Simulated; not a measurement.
# Co(0001) / 4 layers hBN / Co(0001): current against voltage, part 4 of 4

How does Co(0001) / 4 layers hBN / Co(0001) conduct as the bias rises, and where does the voltage fall?

unnamed code; plane-wave DFT, PBE+D3(BJ), PAW files, collinear spin; relaxation of a short slab with its lowest layers held; PAW set soft_1 (the session's first sound run).

So far. Step 2 (Relaxing the junction's middle): The largest force component on a free atom ends at 0.018 eV/Å, under the tolerance of 0.03, after 9 steps. Step 3 (The bias sweep): The biased cycles converged, and the potential of a lead differs from one period to the next by at most 22 meV, within some hundredths of an eV as wanted.

## (5) The sweep with antiparallel moments (continued)

Level of this step: plane-wave DFT, PBE, PAW files, collinear spin; density and current solved under bias between two reservoirs (Landauer), middle relaxed in a short slab, bulk layers laid on; PAW set soft_1.

Table of open channels of the leads at 0 V, zone mean by energy, zero at the Fermi level:

```
energy (eV)  channels left up  channels_left down  channels right up  channels_right down
     -0.288             0.533                1.23               1.23                0.533
     -0.252             0.531                1.26               1.26                0.531
     -0.216             0.531                1.29               1.29                0.531
     -0.180             0.594                1.26               1.26                0.594
     -0.144             0.562                1.27               1.29                0.562
     -0.108             0.583                1.28               1.28                0.583
     -0.072             0.583                1.24               1.24                0.583
     -0.036             0.583                1.30               1.30                0.583
      0.000             0.583                1.28               1.28                0.583
      0.036             0.583                1.32               1.32                0.583
      0.072             0.573                1.28               1.28                0.573
      0.108             0.573                1.31               1.31                0.573
      0.144             0.562                1.31               1.31                0.562
      0.180             0.542                1.26               1.26                0.542
      0.216             0.562                1.22               1.22                0.562
      0.252             0.604                1.24               1.24                0.604
      0.288             0.604                1.20               1.20                0.604
```

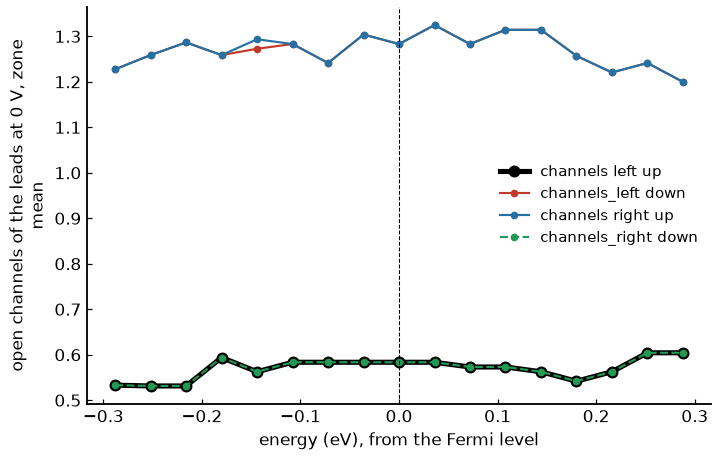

Open channels of the leads at 0 V, zone mean, plotted against energy.

Table of Hartree potential energy less that at 0 V, planar mean by z:

```
z (Å)  0.25 V (eV)  0.5 V (eV)  1 V (eV)
    0     -0.00348    -0.00637   -0.0155
   10        0.122       0.243     0.487
   20        0.122       0.243     0.486
   30        0.121       0.243     0.485
   40      -0.0441     -0.0880    -0.175
   50       -0.128      -0.257    -0.513
   60       -0.128      -0.257    -0.513
   70       -0.109      -0.218    -0.443
```

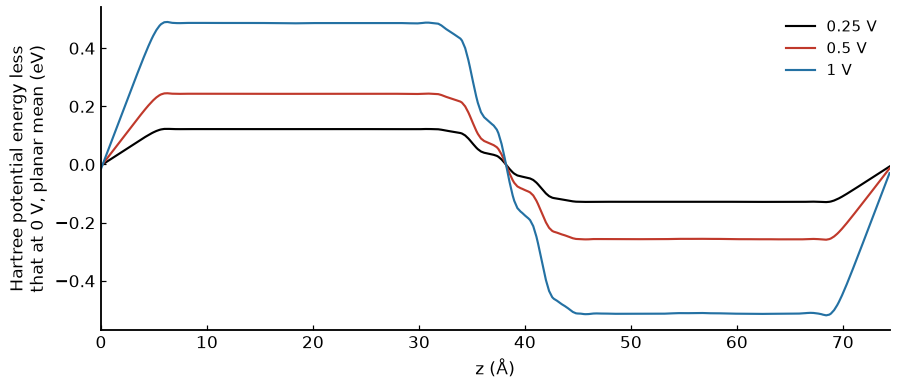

Hartree potential energy less that at 0 V, planar mean, plotted against z.

The conductance at 0 V is 1.2e10 S/m², 49 % under the 2.3e10 S/m² of the last finished run.

## (6) Differences of the sweep

This step: plane-wave DFT, PBE, PAW files, collinear spin; density and current solved under bias between two reservoirs (Landauer), differences of the sweep; PAW set soft_1.

Table of dI/dV by differences by bias:

```csv
bias (V),dI/dV by differences (G0 a cell)
0.125,8.7e-6
0.375,9.6e-6
0.750,1.8e-5
```

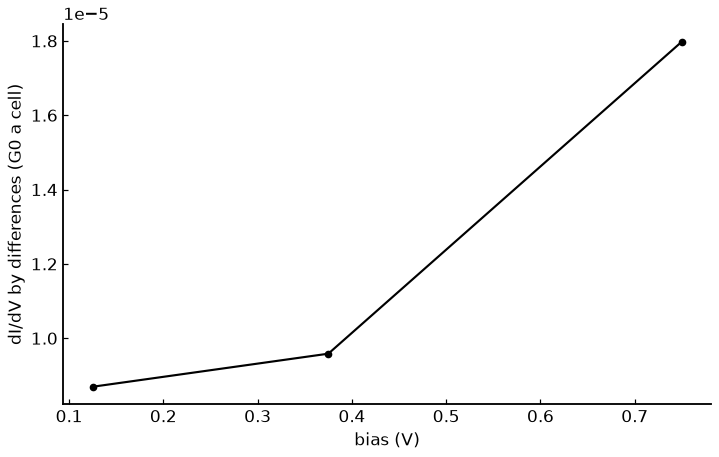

dI/dV by differences, plotted against bias.

## (7) Magnetoresistance at zero bias

This step: plane-wave DFT, PBE, PAW files, collinear spin; density and current solved under bias between two reservoirs (Landauer), middle relaxed in a short slab, bulk layers laid on; (parallel - antiparallel) / antiparallel; PAW set soft_1.

This step gave:

| Quantity | Value |
| --- | --- |
| parallel | 2.34e10 |
| antiparallel | 1.19e10 |
| tunnel magnetoresistance | 97.29 % |

The parallel state passes 1.97 times what the antiparallel one does.

## (8) Magnetoresistance at 0.5 V

This step gave:

```yaml
parallel: 6.06e-10
antiparallel: 3.54e-10
tunnel_magnetoresistance: 71.16 %
```

The parallel state passes 1.71 times what the antiparallel one does.

## (9) Magnetoresistance at 1 V

This step gave:

```yaml
parallel: 1.16e-9
antiparallel: 1.05e-9
tunnel_magnetoresistance: 10.24 %
```

The parallel state passes 1.10 times what the antiparallel one does.

## (10) Results

| Quantity | Value |
| --- | --- |
| conductance at 0 V, parallel moments | 2.3e10 S/m² |
| current density at 0.25 V, parallel moments | 5.73e9 A/m² |
| current density at 0.5 V, parallel moments | 1.11e10 A/m² |
| current density at 1 V, parallel moments | 2.13e10 A/m² |
| voltage drop at 1 V, parallel moments | 0.998 V |
| tunnel magnetoresistance (at zero bias) | 97.3 % |
| tunnel magnetoresistance (of the current at 0.5 V) | 71.2 % |
| tunnel magnetoresistance (of the current at 1 V) | 10.2 % |

**Reading.** With parallel moments the junction passes 2.1e10 A/m² at 1 V and has a conductance of 2.3e10 S/m² at 0 V; the magnetoresistance at zero bias is 97 %. With 1.6e-5 G0 per surface cell the junction is in the tunnelling regime. 99.8 % of the bias falls between the cuts in the two leads at 1 V, the rest at the reservoirs. I/V changes by a factor of 0.93 from 0.25 to 1 V: the curve is close to ohmic. The program's estimate of what unresolved edges and levels may hide is 1.7 times the current at worst; it passes a fifth at 0.25, 0.5 and 1 V, so those currents, and ratios taken from them, are uncertain by as much. On every other k-point the current of the parallel run differs by up to 1.3 % (at 0.5 V), a sign, though no proof, that the mesh serves. On every other k-point the current of the antiparallel run differs by up to 3.9 % (at 0.25 V), a sign, though no proof, that the mesh serves. There the estimate for unresolved edges and levels reaches 2.9 times the current. The magnetoresistance goes from 97 % at zero bias to 10 % at the largest bias. Spin flips, magnons and disorder, which lower it in experiments, are absent. A semilocal functional makes the barrier's gap too small, which is expected to leave the current too high. One magnetic start was tried for each arrangement, and the two spins conduct in parallel without mixing. The hBN is strained by 0.056 % in plane.

Measured cost of this study's runs, whether or not they are used above (SCF and current under bias, PBE, spin-polarised, Co25B4N4, 33 atoms, k-mesh 9×9×1, cutoff 420 eV): 2 runs, 34 to 35 min each, on 4 threads of Arm Neoverse V2, shared host.

[Logs are printed without paths, hosts, clocks, repeated set-up lines and the standing remarks that a program may print on its own settings, such as how far it seeks lower states.]

[Hosts, paths, dates, database ids (printed as entryN), source tags and the programs' standing remarks are cut or masked in the printed files.]
